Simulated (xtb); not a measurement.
**Run report: CH₇BSSi, frequency calculation (part 1 of 2)**

CH₇BSSi, SMILES B[SiH](C)S, computed with GFN2-xTB (xtb 6.7.1).

The geometry was optimised with GFN2-xTB.

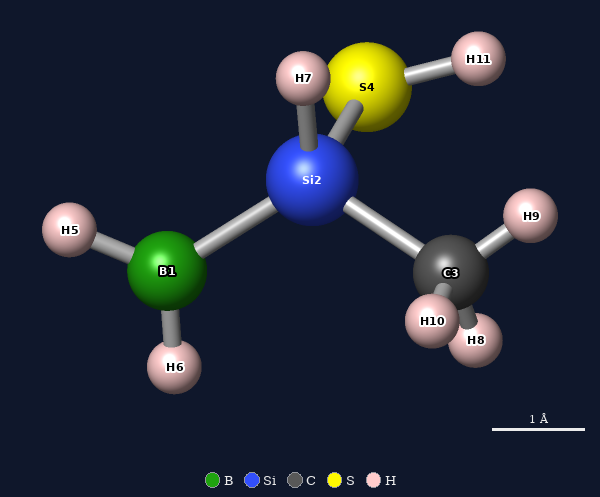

Figure 1. The structure (ball-and-stick view, seen at a tilt; atoms are numbered from 1 in the order of the input).

Input file (input.xyz):
```
11
start
B     -0.67615000     1.88060100    -0.34232200
Si     0.14927400     0.12450500    -0.53863800
C      0.82089700    -0.69960500     1.04816400
S     -1.51642900    -1.14247400    -1.20518100
H     -0.66504200     2.65917800    -1.21374700
H     -1.24376800     2.18393700     0.63374900
H      1.17342000    -0.11168700    -1.57218500
H      0.06065200    -0.73798600     1.82443700
H      1.15836100    -1.71720300     0.86931700
H      1.66469700    -0.14107800     1.44249500
H     -0.92592200    -2.29819900    -0.94609100
```

File detailed.inp:
```
$chrg 0
$spin 0
$hess
   step=0.002
$end
```

Hardware: 1 thread of Intel Xeon (Sapphire Rapids), 64 GiB of memory available, shared host.

Command:
```bash
xtb input.xyz --input detailed.inp --hess --gfn 2 > out.txt
```

Output:
```
* xtb version 6.7.1
   ID    Z sym.   atoms
    1    5 B      1
    2   14 Si     2
    3    6 C      3
    4   16 S      4
    5    1 H      5-11

           -------------------------------------------------
          |                Calculation Setup                |
           -------------------------------------------------

          program call               : xtb input.xyz --input detailed.inp --hess --gfn 2
          coordinate file            : input.xyz
          omp threads                :                     1

           -------------------------------------------------
          |                 G F N 2 - x T B                 |
           -------------------------------------------------

      * Hamiltonian:
        H0-scaling (s, p, d)           1.850000    2.230000    2.230000
        zeta-weighting                 0.500000
      * Dispersion:
        s8                             2.700000
        a1                             0.520000
        a2                             5.000000
        s9                             5.000000
      * Repulsion:
        kExp                           1.500000    1.000000
        rExp                           1.000000
      * Coulomb:
        alpha                          2.000000
        third order                    shell-resolved
        anisotropic                    true
        a3                             3.000000
        a5                             4.000000
        cn-shift                       1.200000
        cn-exp                         4.000000
        max-rad                        5.000000

          ...................................................
          :                      SETUP                      :
          :.................................................:
          :  # basis functions                  35          :
          :  # atomic orbitals                  33          :
          :  # shells                           17          :
          :  # electrons                        24          :
          :  max. iterations                   250          :
          :  Hamiltonian                  GFN2-xTB          :
          :  restarted?                      false          :
          :  GBSA solvation                  false          :
          :  PC potential                    false          :
          :  electronic temp.          300.0000000     K    :
          :  accuracy                    1.0000000          :
          :  -> integral cutoff          0.2500000E+02      :
          :  -> integral neglect         0.1000000E-07      :
          :  -> SCF convergence          0.1000000E-05 Eh   :
          :  -> wf. convergence          0.1000000E-03 e    :
          :  Broyden damping             0.4000000          :
          :  net charge                          0          :
          :  unpaired electrons                  0          :
          ...................................................

 iter      E             dE          RMSdq      gap      omega  full diag
   1    -11.8285532 -0.118286E+02  0.979E+00    3.40       0.0  T
   2    -12.0115963 -0.183043E+00  0.581E+00    0.82       1.0  T
   3    -12.0196752 -0.807890E-02  0.340E+00    2.24       1.0  T
   4    -12.0219346 -0.225938E-02  0.144E+00    1.47       1.0  T
   5    -12.0283735 -0.643886E-02  0.384E-01    2.00       1.0  T
   6    -12.0284948 -0.121310E-03  0.305E-01    1.84       1.0  T
   7    -12.0287328 -0.237964E-03  0.117E-01    1.84       1.0  T
   8    -12.0287275  0.524829E-05  0.478E-02    1.84       1.0  T
   9    -12.0287341 -0.661904E-05  0.152E-02    1.85       2.0  T
  10    -12.0287336  0.479255E-06  0.109E-02    1.86       2.8  T
  11    -12.0287342 -0.516621E-06  0.623E-03    1.85       4.8  T
  12    -12.0287343 -0.118669E-06  0.145E-03    1.85      20.8  T
  13    -12.0287343 -0.915959E-08  0.440E-04    1.85      68.6  T
  14    -12.0287343 -0.137971E-09  0.205E-04    1.85     146.8  T

   *** convergence criteria satisfied after 14 iterations ***

         #    Occupation            Energy/Eh            Energy/eV
      -------------------------------------------------------------
         1        2.0000           -0.7413209             -20.1724
       ...           ...                  ...                  ...
         6        2.0000           -0.4757151             -12.9449
         7        2.0000           -0.4731392             -12.8748
         8        2.0000           -0.4551182             -12.3844
         9        2.0000           -0.4238856             -11.5345
        10        2.0000           -0.4075068             -11.0888
        11        2.0000           -0.3939552             -10.7201
        12        2.0000           -0.3680851             -10.0161 (HOMO)
        13                         -0.2999418              -8.1618 (LUMO)
        14                         -0.1838886              -5.0039
        15                         -0.1692797              -4.6063
        16                         -0.1455378              -3.9603
        17                         -0.1297938              -3.5319
       ...                                ...                  ...
        33                          0.7157605              19.4768
      -------------------------------------------------------------
                  HL-Gap            0.0681432 Eh            1.8543 eV
             Fermi-level           -0.3340134 Eh           -9.0890 eV

 SCC (total)                   0 d,  0 h,  0 min,  0.006 sec
 SCC setup                      ...        0 min,  0.000 sec (  1.145%)
 Dispersion                     ...        0 min,  0.000 sec (  0.627%)
 classical contributions        ...        0 min,  0.000 sec (  0.254%)
 integral evaluation            ...        0 min,  0.001 sec ( 14.353%)
 iterations                     ...        0 min,  0.003 sec ( 56.109%)
 molecular gradient             ...        0 min,  0.002 sec ( 26.460%)
 printout                       ...        0 min,  0.000 sec (  0.923%)

         :::::::::::::::::::::::::::::::::::::::::::::::::::::
         ::                     SUMMARY                     ::
         :::::::::::::::::::::::::::::::::::::::::::::::::::::
         :: total energy             -11.908475565172 Eh    ::
         :: gradient norm              0.000018908448 Eh/a0 ::
         :: HOMO-LUMO gap              1.854271800745 eV    ::
         ::.................................................::
         :: SCC energy               -12.028721436085 Eh    ::
         :: -> isotropic ES            0.037264554649 Eh    ::
         :: -> anisotropic ES          0.001882003675 Eh    ::
         :: -> anisotropic XC          0.001356672963 Eh    ::
         :: -> dispersion             -0.006475482015 Eh    ::
         :: repulsion energy           0.120245870913 Eh    ::
         :: add. restraining           0.000000000000 Eh    ::
         :: total charge               0.000000000000 e     ::
         :::::::::::::::::::::::::::::::::::::::::::::::::::::

           -------------------------------------------------
          |                Numerical Hessian                |
           -------------------------------------------------
step length          :   0.00200
SCC accuracy         :   0.30000
Hessian scale factor :   1.00000
frozen atoms in %    :   0.00000    0
RMS gradient         :   0.00002
estimated CPU  time      0.00 min

writing file <hessian>.

 projected vibrational frequencies (cm⁻¹)
eigval :       -0.00    -0.00    -0.00     0.00     0.00     0.00
eigval :       71.33   108.44   123.00   130.50   162.89   191.07
eigval :      441.40   596.91   636.48   655.79   679.97   700.68
eigval :      730.48   768.45   817.88   834.87  1186.30  1369.93
eigval :     1481.83  1487.46  2172.89  2475.21  2652.34  2688.49
eigval :     3027.82  3030.15  3040.45
           -------------------------------------------------
          |                Property Printout                |
           -------------------------------------------------

    * Orbital Energies and Occupations

         #    Occupation            Energy/Eh            Energy/eV
      -------------------------------------------------------------
         1        2.0000           -0.7413207             -20.1724
         2        2.0000           -0.6736435             -18.3308
         3        2.0000           -0.5696038             -15.4997
         4        2.0000           -0.5070503             -13.7975
         5        2.0000           -0.4810811             -13.0909
         6        2.0000           -0.4757153             -12.9449
         7        2.0000           -0.4731395             -12.8748
         8        2.0000           -0.4551178             -12.3844
         9        2.0000           -0.4238855             -11.5345
        10        2.0000           -0.4075071             -11.0888
        11        2.0000           -0.3939547             -10.7201
        12        2.0000           -0.3680859             -10.0161 (HOMO)
        13                         -0.2999407              -8.1618 (LUMO)
        14                         -0.1838884              -5.0039
        15                         -0.1692792              -4.6063
        16                         -0.1455377              -3.9603
        17                         -0.1297932              -3.5319
        18                         -0.0598176              -1.6277
        19                         -0.0363673              -0.9896
        20                         -0.0317190              -0.8631
        21                          0.0039752               0.1082
        22                          0.0494889               1.3467
        23                          0.0546445               1.4870
       ...                                ...                  ...
        33                          0.7157610              19.4768
      -------------------------------------------------------------
                  HL-Gap            0.0681451 Eh            1.8543 eV
             Fermi-level           -0.3340133 Eh           -9.0890 eV

     #   Z          covCN         q      C6AA      α(0)
     1   5 B        2.819     0.183    18.503     7.186
     2  14 Si       3.598     0.449    99.400    19.151
     3   6 C        3.648    -0.204    24.919     7.172
     4  16 S        1.793    -0.450   161.120    21.365
     5   1 H        0.939    -0.082     4.958     3.481
     6   1 H        0.939    -0.072     4.676     3.381
     7   1 H        0.915    -0.080     4.926     3.472
     8   1 H        0.925     0.040     2.454     2.450
     9   1 H        0.925     0.036     2.508     2.477
    10   1 H        0.925     0.021     2.719     2.578
    11   1 H        0.923     0.161     1.322     1.798

 Mol. C6AA /au·bohr⁶  :       1964.661367
 Mol. C8AA /au·bohr⁸  :      72670.078268
 Mol. α(0) /au        :         74.509802

Wiberg/Mayer (AO) data.
largest (>0.10) Wiberg bond orders for each atom
```

Cost: the xtb run behind this (11 atoms in its input) needed 0.3 s of wall time on one thread of Intel Xeon Platinum 8488C (Sapphire Rapids). The machine was shared with other jobs.
